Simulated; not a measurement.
C₃H₅FOSi

```xyz
11

C     1.4833   -1.0243    1.9070
C     0.7833   -1.0540    0.9256
Si   -0.3185   -1.1048   -0.5238
F     0.6148   -1.3273   -1.7953
O    -1.1546    0.2731   -0.6526
C    -0.6346    1.5838   -0.5568
H     2.1064   -1.0018    2.7721
H    -1.2884   -2.2069   -0.4602
H     0.0599    1.6757    0.2841
H    -0.1168    1.8621   -1.4787
H    -1.4696    2.2674   -0.4009
```

Geometry: PBE0-D4/def2-TZVP.

Level of theory: RKS PBE0-D4/def2-TZVPP.

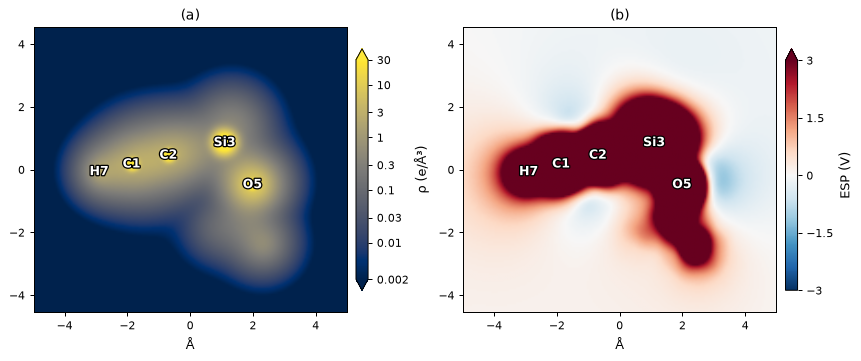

Figure 1. (a) total electron density; (b) electrostatic potential on the plane of atoms C2, Si3 and O5.

### What do the fields say about this system?

- Atoms in the plane: C, Si, O and H.
- C–C (1.21 Å): ρ at the midpoint is about 2.9 e/Å³.
- Si–O (1.62 Å): the density is about 1.2 e/Å³ at the midpoint.
- C–Si (1.82 Å): ρ is about 1 e/Å³ halfway.
- C–H (1.07 Å): ρ at the midpoint is about 2.1 e/Å³.
- In this plane, outside the dense part of the molecule, the potential is most negative (−1.1 V) near O5.

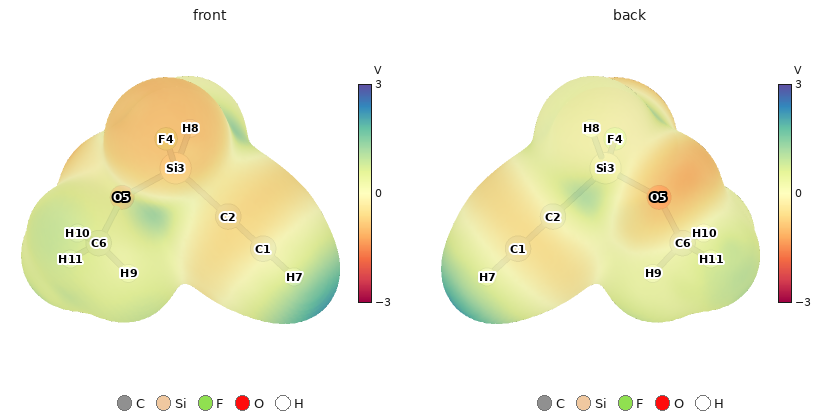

Figure 2. The electrostatic potential painted on the density surface at 0.002 e/bohr³, seen from the front and from behind; the colour scale runs from red (negative) to blue (positive).

### Which sites attract a positive test charge, and which a negative one?

A positive charge is drawn to the negative regions and a negative charge to the positive ones. The most negative region (about −1.1 V, or −25 kcal/mol for a unit charge) lies over O5, the most positive (about +2.0 V, or +46 kcal/mol for a unit charge) over H7. O5 is a likely acceptor of a hydrogen bond.

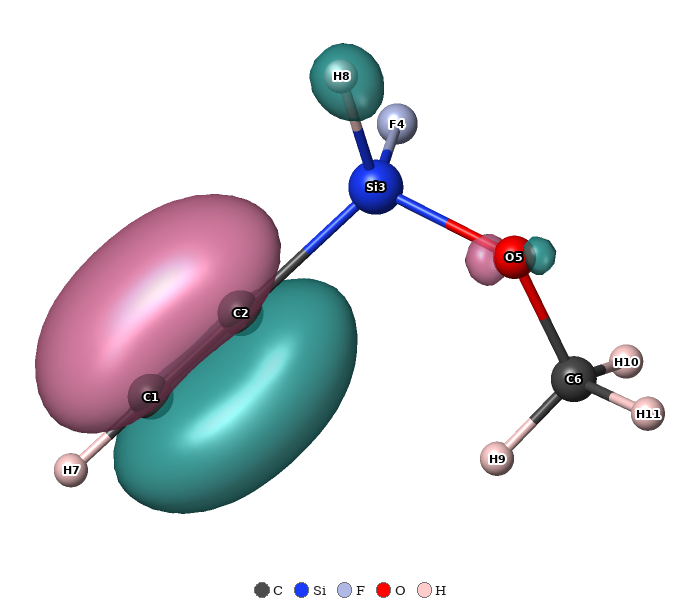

Figure 3. The HOMO−1 at ±0.15 Å⁻³ᐟ² (teal and pink are the two phases), seen at an oblique angle.

### Describe this orbital and give its energy.

Its weight (Hirshfeld) is mainly on C1 (about 45 %) and C2 (about 40 %); π-bonding across C1–C2. Its energy is −8.70 eV.

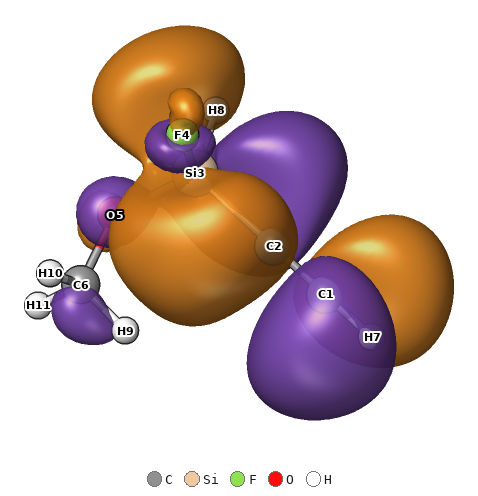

Figure 4. The LUMO at ±0.05 Å⁻³ᐟ² (orange and purple are the two phases), seen across its widest extent.

### Where does this orbital lie, and at what energy?

Its weight (Hirshfeld) is mainly on C1 (about 30 %), C2 (about 25 %), Si3 (about 25 %) and H7 (about 5 %). Its energy is −0.42 eV.

A run of the PBE0-D4/def2-TZVPP single point behind this (11 atoms in its input) took 3.5 s on 4 threads of Arm Neoverse V1. Command: `dft run in.yaml --threads 4 --pin off --events-out ev --progress --plain --max-ram 10444MiB`. The host was shared, and the program was a development build.
